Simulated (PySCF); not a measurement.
## BN$_{2}$H$_{5}$ (charge +1): geometry relaxation (part 2 of 2)

Continued. System: BN$_{2}$H$_{5}$, charge +1, multiplicity 2. Method: B3LYP/6-31G*, UKS (PySCF 2.14.0). The atoms were displaced at random from an optimised geometry. The geometry is that of the parent species in another charge or spin state.

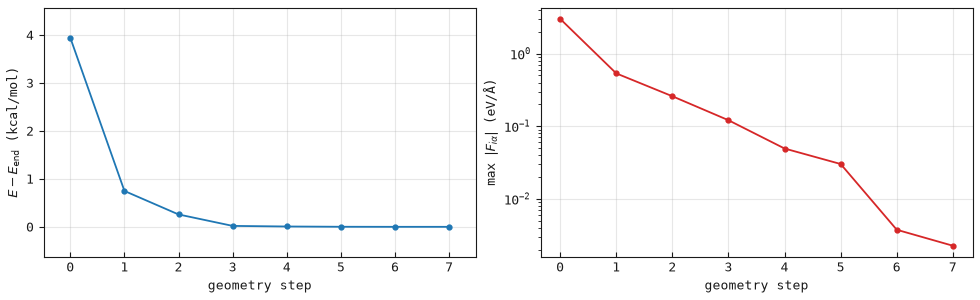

*Progress of the relaxation, step by step (steps are counted from 0).*

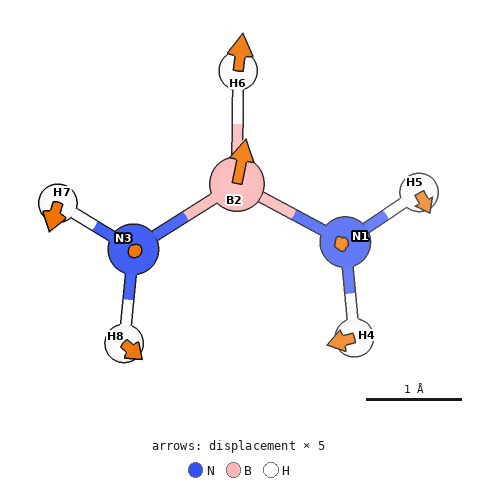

*The starting structure with the displacements as orange arrows, magnified 5 times (ball-and-stick view, seen at a tilt). The two geometries are laid on each other by the best rigid fit.*

The largest move after the best rigid fit is that of B2, 0.099 Å. Largest moves by element: B 0.099 Å, H 0.084 Å, N 0.033 Å. Among the contacts that change: B2–N3 1.378 → 1.433 Å, N1–H5 0.994 → 1.021 Å, B2–H6 1.197 → 1.180 Å, N3–H7 1.004 → 1.021 Å. Among the angles that change: N1–B2–N3 124.6° → 116.1°, N1–B2–H6 117.2° → 121.9°, N3–B2–H6 118.2° → 121.9°. After 7 geometry steps the energy has fallen by 3.94 kcal/mol. Largest force component: 3 eV/Å at the start, 0.0023 eV/Å at the end. (Atoms are counted from 1 in the order of the input.)

```
Step    7 : Displace = 7.039e-04/1.242e-03 (rms/max) Trust = 2.828e-01 (+) Grad = 2.793e-05/5.718e-05 (rms/max) E (change) = -137.1131852731 (-1.232e-07) Quality = 1.123
Hessian Eigenvalues: 1.47847e-02 2.29394e-02 2.58287e-02 ... 4.81150e-01 4.99831e-01 5.39564e-01
Converged! =D

converged: True
N          -0.96079393        0.50749626       -0.57868216
B           0.22918494        0.46954520        0.21874546
N           0.83807895       -0.81731038        0.38322804
H          -1.40156690       -0.29401214       -1.03239272
H          -1.45878665        1.38293546       -0.74658981
H           0.68171899        1.44152265        0.71159771
H           1.68881226       -0.93455452        0.93558576
H           0.49821318       -1.69441196       -0.01396758

WARN: HOMO -0.298671974583989 >= LUMO -0.29867197458399

converged SCF energy = -137.113185273076  <S^2> = 0.77225497  2S+1 = 2.0221325
Final energy -137.11318527307594
frequencies (1/cm) [ 389.2  390.2  395.9  800.9  813.5  815.2  903.4  915.6 1019.5 1160.1
 1179.5 1635.6 1670.2 2802.3 3489.6 3499.  3585.3 3585.7]
temperature 298.1500 [K]
pressure 101325.00 [Pa]
Rotational constants [GHz] 47.40842 9.37771 7.82907
Symmetry number 2
Zero-point energy (ZPE) 0.06618 [Eh]   173760.754 [J/mol]
                           tot       elec      trans        rot        vib
Entropy [J/mol/K]       265.069      5.763    155.902     86.497     16.906
Cv [J/mol/K]             59.408      0.000     12.472     12.472     34.464
Cp [J/mol/K]             67.722      0.000     20.786     12.472     34.464
Internal energy [J/mol]                      3718.434   3718.434 177333.416
Internal energy [Eh]   -137.04281  -137.11319
Enthalpy [J/mol]                             6197.391   3718.434 177333.416
Enthalpy [Eh]          -137.04187
Gibbs free energy [J/mol]                  -40284.926 -22070.620 172292.841
Gibbs free energy [Eh] -137.07197
```

### Trajectory as extended XYZ (Å, eV, eV/Å), 8 frames, from step=0 to step=7
```
8
Properties=species:S:1:pos:R:3:forces:R:3 step=0 energy=-3730.86886
N    -0.9853    0.5300   -0.5803    0.4116  -1.7932  -0.1322
B     0.2037    0.3782    0.1896    0.3669   3.0106   0.6533
N     0.8657   -0.8151    0.3805   -0.2333  -0.8466  -0.1386
H    -1.4302   -0.2469   -1.0621   -0.3289  -0.0557  -0.2111
H    -1.4346    1.4074   -0.7077   -0.5540   1.1287  -0.1197
H     0.6727    1.3680    0.6729   -0.1963  -0.2450  -0.0839
H     1.6812   -0.8716    0.9635    0.6314  -0.0879   0.3326
H     0.5408   -1.6879    0.0219   -0.0974  -1.1109  -0.3003
8
Properties=species:S:1:pos:R:3:forces:R:3 step=1 energy=-3731.00741
N    -0.9442    0.4816   -0.5638   -0.0902   0.1626  -0.0657
B     0.2461    0.4776    0.2375   -0.2010   0.5341  -0.2147
N     0.8262   -0.8000    0.3587    0.3158  -0.2855   0.3734
H    -1.3678   -0.3213   -1.0325    0.0399  -0.0184   0.0476
H    -1.4500    1.3447   -0.7319   -0.2198   0.2489  -0.0751
H     0.7039    1.4657    0.7149   -0.1302  -0.2170  -0.0515
H     1.6559   -0.9309    0.9300    0.2237  -0.2204   0.0247
H     0.4438   -1.6553   -0.0347    0.0619  -0.2044  -0.0388
8
Properties=species:S:1:pos:R:3:forces:R:3 step=2 energy=-3731.02865
N    -0.9721    0.5117   -0.5851    0.0979   0.0718   0.0798
B     0.2309    0.4602    0.2138   -0.1355  -0.0735  -0.1152
N     0.8585   -0.8202    0.3930   -0.2016  -0.1930  -0.1419
H    -1.4242   -0.2738   -1.0598    0.0688   0.0236   0.0627
H    -1.4702    1.3995   -0.7335    0.1885  -0.2587   0.0638
H     0.6683    1.4407    0.6951    0.0626   0.0625   0.0634
H     1.7090   -0.9506    0.9497   -0.1369   0.1651  -0.0751
H     0.5141   -1.7058    0.0047    0.0564   0.2021   0.0626
8
Properties=species:S:1:pos:R:3:forces:R:3 step=3 energy=-3731.03901
N    -0.9623    0.5098   -0.5789    0.0849  -0.0336   0.0458
B     0.2337    0.4666    0.2172   -0.1210   0.0686  -0.0656
N     0.8397   -0.8191    0.3818   -0.0045  -0.0042   0.0079
H    -1.3943   -0.2927   -1.0400   -0.0299   0.0301  -0.0046
H    -1.4662    1.3852   -0.7370    0.0254  -0.0517  -0.0011
H     0.6804    1.4429    0.7056    0.0307  -0.0086   0.0223
H     1.6887   -0.9332    0.9377   -0.0087  -0.0209  -0.0163
H     0.4946   -1.6978   -0.0086    0.0231   0.0204   0.0116
8
Properties=species:S:1:pos:R:3:forces:R:3 step=4 energy=-3731.03954
N    -0.9602    0.5050   -0.5784    0.0176   0.0131   0.0104
B     0.2322    0.4690    0.2185   -0.0493   0.0477  -0.0240
N     0.8390   -0.8158    0.3831    0.0249  -0.0409   0.0141
H    -1.4006   -0.2923   -1.0397    0.0106  -0.0201   0.0102
H    -1.4601    1.3799   -0.7393   -0.0133   0.0285  -0.0079
H     0.6813    1.4445    0.7085    0.0014  -0.0134   0.0015
H     1.6885   -0.9370    0.9356    0.0162   0.0086   0.0096
H     0.4943   -1.6917   -0.0106   -0.0079  -0.0236  -0.0141
8
Properties=species:S:1:pos:R:3:forces:R:3 step=5 energy=-3731.03979
N    -0.9607    0.5068   -0.5784    0.0127   0.0008   0.0056
B     0.2308    0.4692    0.2185   -0.0302   0.0224  -0.0151
N     0.8382   -0.8169    0.3830    0.0151  -0.0182   0.0078
H    -1.3997   -0.2933   -1.0363   -0.0006  -0.0024   0.0043
H    -1.4604    1.3819   -0.7425   -0.0023   0.0046  -0.0037
H     0.6815    1.4429    0.7097    0.0041  -0.0046   0.0039
H     1.6887   -0.9352    0.9354    0.0027   0.0015   0.0013
H     0.4960   -1.6939   -0.0118   -0.0016  -0.0043  -0.0042
8
Properties=species:S:1:pos:R:3:forces:R:3 step=6 energy=-3731.03984
N    -0.9609    0.5075   -0.5786    0.0013  -0.0005  -0.0012
B     0.2294    0.4693    0.2186   -0.0038   0.0016  -0.0016
N     0.8381   -0.8174    0.3832    0.0034  -0.0016   0.0017
H    -1.4013   -0.2936   -1.0335   -0.0013   0.0006   0.0015
H    -1.4592    1.3830   -0.7456    0.0010  -0.0013  -0.0003
H     0.6817    1.4415    0.7112    0.0007  -0.0001   0.0010
H     1.6889   -0.9341    0.9355   -0.0014  -0.0011  -0.0009
H     0.4980   -1.6949   -0.0132    0.0002   0.0024  -0.0003
8
Properties=species:S:1:pos:R:3:forces:R:3 step=7 energy=-3731.03984
N    -0.9608    0.5075   -0.5787   -0.0002  -0.0004  -0.0014
B     0.2292    0.4695    0.2187    0.0023  -0.0011   0.0015
N     0.8381   -0.8173    0.3832    0.0000  -0.0007   0.0001
H    -1.4016   -0.2940   -1.0324   -0.0013   0.0007   0.0004
H    -1.4588    1.3829   -0.7466    0.0003  -0.0006   0.0000
H     0.6817    1.4415    0.7116   -0.0004   0.0003  -0.0001
H     1.6888   -0.9346    0.9356   -0.0005   0.0009   0.0000
H     0.4982   -1.6944   -0.0140   -0.0001   0.0008  -0.0006
```

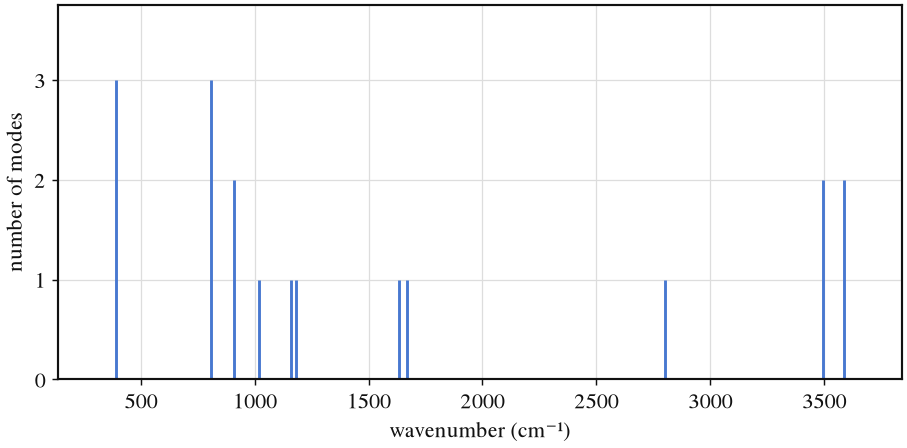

*Harmonic vibrational wavenumbers from the force constants; neighbouring modes closer than 15 cm⁻¹ are counted in one stick.*

18 modes from 389 to 3586 cm⁻¹, none imaginary.

This output came from the following input.

### Input file (run.py)
```python
import numpy
from pyscf import gto, dft, symm
from pyscf.hessian import thermo
from pyscf.geomopt.geometric_solver import kernel as optimise

molecule = gto.Mole()
molecule.atom = '''
N     -0.985300     0.529967    -0.580280
B      0.203705     0.378216     0.189566
N      0.865701    -0.815114     0.380480
H     -1.430209    -0.246917    -1.062144
H     -1.434644     1.407416    -0.707746
H      0.672687     1.368000     0.672878
H      1.681176    -0.871642     0.963450
H      0.540775    -1.687926     0.021914
'''
molecule.basis = '6-31g*'
molecule.verbose = 3
molecule.max_memory = 1860
molecule.spin = 1
molecule.charge = 1
molecule.build()

myscf = dft.UKS(molecule, xc='b3lyp')
myscf.grids.level = 4
myscf.conv_tol = 1e-10
myscf = myscf.newton()
converged, mol_eq = optimise(myscf, maxsteps=80)
print('converged:', converged)
print(mol_eq.tostring())

myscf.reset(mol_eq)
molecule = mol_eq
myscf.kernel()
e_tot = myscf.e_tot
print('Final energy', e_tot)
hess = myscf.Hessian().kernel()
modes = thermo.harmonic_analysis(molecule, hess)
print('frequencies (1/cm)', numpy.round(modes['freq_wavenumber'], 1))
symm.geom.TOLERANCE = 1e-3  # for the symmetry number
th = thermo.thermo(myscf, modes['freq_au'], 298.15, 101325)
thermo.dump_thermo(molecule, th)
```

Command:
```bash
OMP_NUM_THREADS=1 python run.py
```

### Summary

| quantity | value |
| --- | --- |
| outcome | converged |
| total energy | −137.113185 hartree |
| basis functions | 52 |
| ⟨S²⟩ | 0.772 |
| zero-point energy | 0.066182 hartree |
| wavenumbers, lowest and highest | 389 and 3586 cm⁻¹ |
| hardware | 1 thread of AMD EPYC (Zen 5), 16 GiB of memory available, shared host |
| wall time | 1.8 min |
| peak memory | 0.95 GiB |

### Notes

Also noted for this run: dipole of an ion depends on the origin.
